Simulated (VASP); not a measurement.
# PPd2: a set of VASP runs

How do the results for PPd2 move with the method? The steps: rough relaxation of the start cell, reference run, a single point (r2SCAN + U, through ASE), field gradients at the nuclei (PBEsol + D3, cell expanded) and a single point (PBE + rVV10, cell strained). The cell is generated by rule, not measured, and may not be a known phase.

Calculated with VASP 6.6.1; PBE; plane waves and PAW (P, Pd), in the first sound run; inputs show where later runs differ.

## Step 1: Set-up

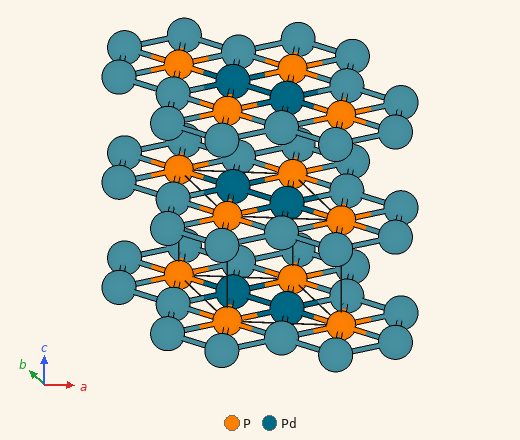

The starting structure, seen from a free direction (phosphorus orange, palladium blue). 1×1×2 cells are drawn. Some periodic images of atoms are drawn too.

Structure file:

```cif
data_structure
_symmetry_space_group_name_H-M 'P6/mmm'
_symmetry_Int_Tables_number 191
_cell_length_a 3.7888
_cell_length_b 3.7888
_cell_length_c 3.8983
_cell_angle_alpha 90.000
_cell_angle_beta 90.000
_cell_angle_gamma 120.000
_cell_volume 48.46
loop_
_atom_site_label
_atom_site_type_symbol
_atom_site_symmetry_multiplicity
_atom_site_Wyckoff_symbol
_atom_site_fract_x
_atom_site_fract_y
_atom_site_fract_z
_atom_site_occupancy
P1 P 1 a 0.00000 0.00000 0.00000 1
Pd1 Pd 2 c 0.33333 0.66667 0.00000 1
```

## Step 2: Rough relaxation of the start cell

The start is only an estimate, so a cheap relaxation brings it near a minimum before any careful run. PBE, the usual starting point, adds the gradient of the density.

INCAR reads:

```
SYSTEM = PPd2
PREC = Normal
ENCUT = 400
EDIFF = 1E-05
NELM = 60
ISMEAR = -1
SIGMA = 0.05
LREAL = .FALSE.
ALGO = Fast
GGA = PE
NBANDS = 18
LORBIT = 11
LWAVE = .FALSE.
LCHARG = .FALSE.
IBRION = 2
NSW = 40
ISIF = 3
EDIFFG = -0.04
```

POSCAR reads:

```
PPd2
1.0
    3.7887813900      0.0000000000      0.0000000000
   -1.8943907000      3.2811809300      0.0000000000
    0.0000000000      0.0000000000      3.8982710000
P Pd
1 2
Direct
    0.0000000000      0.0000000000      0.0000000000
    0.3333333300      0.6666666700      0.0000000000
    0.6666666700      0.3333333300      0.0000000000
```

KPOINTS reads:

```
Automatic mesh
0
Gamma
5 5 4
0 0 0
```

Potentials, in the order of the species: P and Pd (PBE family, release 64).

Started as:

```console
$ mpirun -np 1 vasp_std
```

The log of the run:

```text
[banner, memory and clock lines left out]
running    1 mpi-ranks, on    1 nodes
 distrk:  each k-point on    1 cores,    1 groups
 distr:  one band on    1 cores,    1 groups

 POSCAR found type information on POSCAR P Pd
 POSCAR found :  2 types and       3 ions
 LDA part: xc-table for (Slater+PW92), standard interpolation
 POSCAR, INCAR and KPOINTS ok, starting setup
 FFT: planning ... GRIDC
 FFT: planning ... GRID_SOFT
 FFT: planning ... GRID
 WAVECAR not read
 entering main loop
       N       E                     dE             d eps       ncg     rms          rms(c)
DAV:   1     0.135243731862E+03    0.13524E+03   -0.10899E+04   540   0.103E+03
DAV:   2    -0.694097987807E+01   -0.14218E+03   -0.13803E+03   572   0.263E+02
DAV:   3    -0.107495750160E+02   -0.38086E+01   -0.37851E+01   616   0.454E+01
DAV:   4    -0.107940513123E+02   -0.44476E-01   -0.44458E-01   610   0.497E+00
DAV:   5    -0.107950366112E+02   -0.98530E-03   -0.98528E-03   670   0.738E-01    0.336E+01
RMM:   6    -0.101591479098E+02    0.63589E+00   -0.12450E+00   540   0.778E+00    0.195E+01
RMM:   7    -0.995273535235E+01    0.20641E+00   -0.51724E-01   540   0.516E+00    0.518E+00
RMM:   8    -0.988739342582E+01    0.65342E-01   -0.19507E-01   540   0.328E+00    0.657E-01
RMM:   9    -0.988613281511E+01    0.12606E-02   -0.15346E-02   543   0.927E-01    0.218E-01
RMM:  10    -0.988611024391E+01    0.22571E-04   -0.35759E-03   540   0.420E-01    0.137E-01
RMM:  11    -0.988624670945E+01   -0.13647E-03   -0.10045E-03   543   0.201E-01    0.817E-02
RMM:  12    -0.988619685752E+01    0.49852E-04   -0.24346E-04   525   0.109E-01    0.356E-02
RMM:  13    -0.988619872191E+01   -0.18644E-05   -0.84265E-05   475   0.559E-02
   1 F= -.98861987E+01 E0= -.98770102E+01  d E =-.988620E+01
 curvature:   0.00 expect dE= 0.000E+00 dE for cont linesearch  0.000E+00
 trial: gam= 0.00000 g(F)=  0.541E-43 g(S)=  0.603E+02 ort = 0.000E+00 (trialstep = 0.100E+01)
 search vector abs. value=  0.603E+02
 bond charge predicted
       N       E                     dE             d eps       ncg     rms          rms(c)
DAV:   1    -0.211177029798E+03   -0.20129E+03   -0.57073E+03   548   0.501E+02    0.814E+01
RMM:   2    -0.566892188881E+02    0.15449E+03   -0.23158E+02   543   0.105E+02    0.454E+01
RMM:   3    -0.598737573234E+01    0.50702E+02   -0.78486E+01   540   0.585E+01    0.388E+01
RMM:   4    -0.517081750404E+01    0.81656E+00   -0.79137E+00   541   0.131E+01    0.201E+01
RMM:   5     0.394413692748E+00    0.55652E+01   -0.79687E+00   542   0.156E+01    0.968E+00
RMM:   6    -0.241231406583E+01   -0.28067E+01   -0.95571E+00   556   0.131E+01    0.133E+01
RMM:   7     0.104426490415E+01    0.34566E+01   -0.17800E+00   540   0.825E+00    0.494E+00
RMM:   8     0.119792302989E+01    0.15366E+00   -0.57546E-01   548   0.326E+00    0.282E+00
RMM:   9     0.122083672724E+01    0.22914E-01   -0.10129E-01   548   0.171E+00    0.231E+00
RMM:  10     0.127351160478E+01    0.52675E-01   -0.60613E-02   545   0.138E+00    0.137E+00
RMM:  11     0.129221490159E+01    0.18703E-01   -0.11037E-02   540   0.665E-01    0.398E-01
RMM:  12     0.129337750012E+01    0.11626E-02   -0.33908E-03   549   0.333E-01    0.100E-01
RMM:  13     0.129247577772E+01   -0.90172E-03   -0.12402E-03   554   0.138E-01    0.301E-01
RMM:  14     0.129347622882E+01    0.10005E-02   -0.23463E-04   544   0.733E-02    0.466E-02
RMM:  15     0.129344630445E+01   -0.29924E-04   -0.60006E-05   440   0.296E-02    0.435E-02
RMM:  16     0.129342735770E+01   -0.18947E-04   -0.19244E-05   350   0.247E-02    0.523E-02
RMM:  17     0.129345086339E+01    0.23506E-04   -0.77218E-06   299   0.113E-02    0.256E-02
RMM:  18     0.129344718868E+01   -0.36747E-05   -0.16262E-06   208   0.609E-03
   2 F= 0.12934472E+01 E0= 0.13310720E+01  d E =0.111796E+02
[... from here on, the cycles between the ionic steps are left out ...]
   3 F= -.13222615E+02 E0= -.13202573E+02  d E =-.333642E+01
   4 F= -.14185762E+02 E0= -.14170581E+02  d E =-.429956E+01
   5 F= -.14384504E+02 E0= -.14377675E+02  d E =-.449831E+01
   6 F= -.14796605E+02 E0= -.14786172E+02  d E =-.491041E+01
   7 F= -.14854789E+02 E0= -.14846138E+02  d E =-.496859E+01
   8 F= -.14858285E+02 E0= -.14849315E+02  d E =-.497209E+01
   9 F= -.14869639E+02 E0= -.14859993E+02  d E =-.113532E-01
  10 F= -.14908349E+02 E0= -.14896070E+02  d E =-.500634E-01
  11 F= -.15042658E+02 E0= -.15028117E+02  d E =-.184373E+00
  12 F= -.15515785E+02 E0= -.15502015E+02  d E =-.657500E+00
  13 F= 0.10145243E+02 E0= 0.10167427E+02  d E =0.250035E+02
  14 F= -.15524533E+02 E0= -.15510912E+02  d E =-.666247E+00
  15 F= -.15543395E+02 E0= -.15533158E+02  d E =-.685110E+00
  16 F= -.15543624E+02 E0= -.15532652E+02  d E =-.685339E+00
  17 F= -.15545349E+02 E0= -.15534525E+02  d E =-.172537E-02
  18 F= -.15549945E+02 E0= -.15539558E+02  d E =-.632066E-02
  19 F= -.15556120E+02 E0= -.15546389E+02  d E =-.124957E-01
  20 F= -.15551872E+02 E0= -.15542127E+02  d E =-.824801E-02
  21 F= -.15557477E+02 E0= -.15547926E+02  d E =-.138536E-01
  22 F= -.15562870E+02 E0= -.15553312E+02  d E =-.539230E-02
  23 F= -.15578181E+02 E0= -.15568669E+02  d E =-.207037E-01
  24 F= -.15605020E+02 E0= -.15595483E+02  d E =-.475423E-01
  25 F= -.15644192E+02 E0= -.15634589E+02  d E =-.867146E-01
  26 F= -.15669855E+02 E0= -.15659846E+02  d E =-.112377E+00
  27 F= -.15670184E+02 E0= -.15660245E+02  d E =-.112706E+00
  28 F= -.15670188E+02 E0= -.15660229E+02  d E =-.112710E+00
  29 F= -.15670332E+02 E0= -.15660386E+02  d E =-.144718E-03
  30 F= -.15670669E+02 E0= -.15660775E+02  d E =-.481555E-03
 curvature:  -0.23 expect dE=-0.155E-03 dE for cont linesearch -0.154E-03
 ZBRENT: increasing intervall
 opt :   0.9028  next Energy=   -15.671061 (dE=-0.873E-03)
 bond charge predicted
       N       E                     dE             d eps       ncg     rms          rms(c)
DAV:   1    -0.156749009149E+02   -0.42304E-02   -0.93583E-02   548   0.236E+00    0.415E-01
RMM:   2    -0.156746460910E+02    0.25482E-03   -0.14270E-02   540   0.889E-01    0.432E-01
RMM:   3    -0.156712642474E+02    0.33818E-02   -0.30131E-03   540   0.399E-01    0.887E-02
RMM:   4    -0.156709261600E+02    0.33809E-03   -0.66285E-04   540   0.167E-01    0.302E-02
RMM:   5    -0.156709232186E+02    0.29413E-05   -0.86064E-05   525   0.676E-02
  31 F= -.15670923E+02 E0= -.15661126E+02  d E =-.735699E-03
 curvature:  -0.59 expect dE=-0.136E-04 dE for cont linesearch -0.132E-04
 trial: gam=-0.09476 g(F)=  0.244E-43 g(S)=  0.231E-04 ort = 0.204E-03 (trialstep = 0.253E+00)
 search vector abs. value=  0.115E-05
 reached required accuracy - stopping structural energy minimisation
```

Wall time 40 s (1 MPI rank of Intel Xeon 6975P-C (Granite Rapids), shared host); peak memory 0.13 GiB.

Lines that name or quote the potential files are left out of all logs, and their timing lines are given in words.

OUTCAR, selected parts (step 2):

```text
ion  position               nearest neighbor table
   1  0.000  0.000  0.000-   2 2.19   3 2.19   2 2.19   3 2.19   3 2.19   2 2.19
   2  0.333  0.667  0.000-   3 2.19   3 2.19   1 2.19   1 2.19   1 2.19   3 2.19
   3  0.667  0.333  0.000-   2 2.19   2 2.19   1 2.19   1 2.19   1 2.19   2 2.19

  LATTYP: Found a hexagonal cell.
 ALAT       =     3.7887813900
 C/A-ratio  =     1.0288983709

 Subroutine GETGRP returns: Found 24 space group operations
 (whereof 24 operations were pure point group operations)

The static configuration has the point symmetry D_6h.

 Found     15 irreducible k-points:

   k-points           NKPTS =     15   k-points in BZ     NKDIM =     15   number of bands    NBANDS=     18

   dimension x,y,z NGX =    20 NGY =   20 NGZ =   20
   dimension x,y,z NGXF=    40 NGYF=   40 NGZF=   40

   ENCUT  =  400.0 eV  29.40 Ry    5.42 a.u.   6.18  6.18  6.36*2*pi/ulx,y,z

   NELECT =      25.0000    total number of electrons

 k-points in reciprocal lattice and weights: Automatic mesh
   0.00000000  0.00000000  0.00000000       0.010
   0.20000000 -0.00000000  0.00000000       0.060
   0.40000000 -0.00000000  0.00000000       0.060
   0.20000000  0.20000000  0.00000000       0.060
   0.40000000  0.20000000  0.00000000       0.060
   0.00000000  0.00000000  0.25000000       0.020
   0.20000000 -0.00000000  0.25000000       0.120
   0.40000000 -0.00000000  0.25000000       0.120
   0.20000000  0.20000000  0.25000000       0.120
[...]
0.20000000  0.20000000  0.50000000       0.060
   0.40000000  0.20000000  0.50000000       0.060

 average (electrostatic) potential at core
       1 -80.7007       2 -71.4702       3 -71.4702

 E-fermi :   9.0098

 k-point     1 :       0.0000    0.0000    0.0000
  band No.  band energies     occupation
    ...
      8       7.1964      2.00000
      9       7.1964      2.00000
     10       7.6053      2.00000
     11       8.1698      2.00000
     12       8.1698      2.00000
     13      11.0988      0.00000
     14      11.0988      0.00000
     15      12.2507      0.00000
     16      12.2507      0.00000
     17      13.6457      0.00000
    ...

 k-point     2 :       0.2000   -0.0000    0.0000
  band No.  band energies     occupation
    ...
      8       7.1373      2.00000
      9       7.2233      2.00000
     10       8.0710      2.00000
     11       8.2334      2.00000
     12       8.4845      1.99995
     13       9.3800      0.00122
     14       9.4216      0.00053
     15      13.1779      0.00000
     16      13.8678      0.00000
     17      14.2496      0.00000
    ...

 k-point     3 :       0.4000   -0.0000    0.0000
  band No.  band energies     occupation
    ...
      9       7.2381      2.00000
     10       7.6478      2.00000
     11       7.7827      2.00000
     12       7.9628      2.00000
     13       8.3241      2.00000
     14      10.4063      0.00000
     15      14.1792      0.00000
     16      14.5506      0.00000
     17      16.9714      0.00000
     18      18.7346      0.00000

  Total       -0.0079167     -0.0079167      0.0361878      0.0000000     -0.0000000     -0.0000000
  in kB       -0.2688787     -0.2688787      1.2290642      0.0000000     -0.0000000     -0.0000000
  external PRESSURE =       0.2304356 kB  Pullay stress =       0.0000000 kB

  energy-cutoff  :      400.00
  volume of cell :       47.17
      direct lattice vectors                 reciprocal lattice vectors
     4.509605396 -0.000000001 -0.000000000     0.221748892  0.128026783 -0.000000000
    -2.254802705  3.905432830  0.000000000     0.000000000  0.256053565 -0.000000000
     0.000000000  0.000000000  2.678490308     0.000000000  0.000000000  0.373344640

 POSITION                                       TOTAL-FORCE (eV/Angst)
 -----------------------------------------------------------------------------------
      0.00000     -0.00000      0.00000        -0.000000      0.000000      0.000000
     -0.00000      2.60362     -0.00000         0.000000     -0.000000     -0.000000
      2.25480      1.30181     -0.00000        -0.000000      0.000000      0.000000
 -----------------------------------------------------------------------------------
    total drift:                               -0.000000      0.000000     -0.000000

  FREE ENERGIE OF THE ION-ELECTRON SYSTEM (eV)
  ---------------------------------------------------
  free  energy   TOTEN  =       -15.6709232186 eV

  energy  without entropy=      -15.6513289148  energy(sigma->0) =      -15.66112607

 reached required accuracy - stopping structural energy minimisation

 total charge
# of ion       s       p       d       tot
------------------------------------------
    1        1.074   1.233   0.000   2.307
    2        0.490   0.443   8.581   9.514
    3        0.490   0.443   8.581   9.514
--------------------------------------------------
tot          2.054   2.118  17.162  21.334

[... 3 further parts left out ...]
```

CONTCAR:

```
PPd2
   1.00000000000000
     4.5096053962815654   -0.0000000011421204   -0.0000000000000000
    -2.2548027050811492    3.9054328298372281    0.0000000000000000
     0.0000000000000000    0.0000000000000000    2.6784903079935973
  P               Pd
     1     2
Direct
     0.0000000000000000    0.0000000000000000    0.0000000000000000
     0.3333333300000021    0.6666666699999979    0.0000000000000000
     0.6666666699999979    0.3333333300000021    0.0000000000000000
```

This run has no spin polarisation. Its electron count is odd, so without a moment it is a metal by construction. The k-mesh is coarse for a metal. This relaxation is a rough one on cheap settings, only to bring the start near its minimum. The run keeps the 24 symmetry operations of its start, so it cannot find a distortion of lower symmetry.

The steps of the relaxation (22 of 31):

```
step  energy less that of the first step (eV)  largest force (eV/Å)  pressure (GPa)  volume (Å³)
   1                                   0.0000                0.0000           95.79        48.46
   2                                  11.1796                0.0000          -49.18       140.14
   4                                  -4.2996                0.0000          -13.13        73.86
   5                                  -4.4983                0.0000           18.56        57.97
   7                                  -4.9686                0.0000            0.56        63.40
   8                                  -4.9721                0.0000           -0.87        64.03
  10                                  -5.0221                0.0000           -0.75        60.95
  11                                  -5.1565                0.0000           -0.22        56.30
  12                                  -5.6296                0.0000            6.47        46.95
  14                                  -5.6383                0.0000            7.19        46.60
  15                                  -5.6572                0.0000           10.62        44.89
  17                                  -5.6592                0.0000            9.73        45.22
  18                                  -5.6637                0.0000           10.07        45.05
  20                                  -5.6657                0.0000           12.37        44.05
  21                                  -5.6713                0.0000           11.33        44.50
  22                                  -5.6767                0.0000           10.90        44.56
  24                                  -5.7188                0.0000            8.14        45.06
  25                                  -5.7580                0.0000            5.23        45.74
  27                                  -5.7840                0.0000            0.62        46.93
  28                                  -5.7840                0.0000            0.39        46.98
  30                                  -5.7845                0.0000            0.22        47.06
  31                                  -5.7847                0.0000            0.02        47.17
```

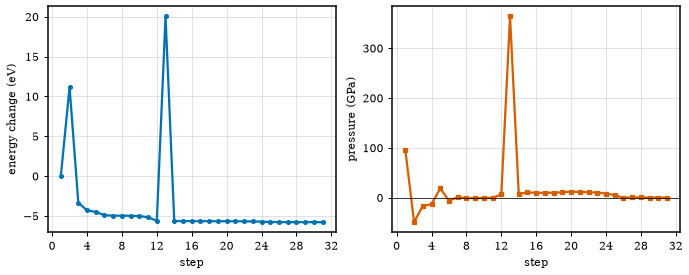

Energy and pressure along the relaxation.

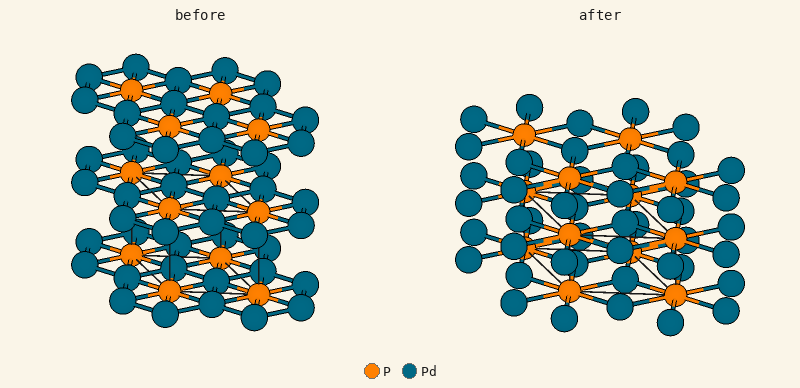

Before and after, at one scale.

| cell as run | before | after | change |
| --- | --- | --- | --- |
| a (Å) | 3.789 | 4.510 | +19.0 % |
| b (Å) | 3.789 | 4.510 | +19.0 % |
| c (Å) | 3.898 | 2.678 | -31.3 % |
| volume (Å³/atom) | 16.15 | 15.72 | -2.7 % |

Final coordinates:

```xyz
3
Lattice="4.5096 0.0000 0.0000 -2.2548 3.9054 0.0000 0.0000 0.0000 2.6785" Properties=species:S:1:pos:R:3 pbc="T T T"
P     0.0000    0.0000    0.0000
Pd    0.0000    2.6036    0.0000
Pd    2.2548    1.3018    0.0000
```

This step gave:

| Quantity | Value |
| --- | --- |
| electrons | 25 |
| bands | 18 |
| irreducible k-points | 15 |
| symmetry operations | 24 |
| free energy (TOTEN) | -15.67 eV |
| energy at zero smearing | -15.66 eV |
| Fermi energy | 9.010 eV |
| pressure | 0.02304 GPa |
| metallic | yes |
| SCF cycles over all ionic steps | 258 |

It ends with forces that vanish by symmetry and a pressure of 0.02 GPa.

(Continued in part 2 of 3.)

[Lines on the potential files, build, host, timing and source positions are cut from VASP's logs without a mark.]

[Logs are printed without paths, hosts, clocks, repeated set-up lines and the standing remarks that a program may print on its own settings, such as how far it seeks lower states.]

[Hosts, paths, dates, database ids (printed as entryN), source tags and the programs' standing remarks are cut or masked in the printed files.]

[A measured line is paired with the nearest computed mode of its activity, which favours agreement.]

[In band tables of VASP the shares of atoms and orbitals are scaled to a sum of 1 inside the atoms' spheres.]
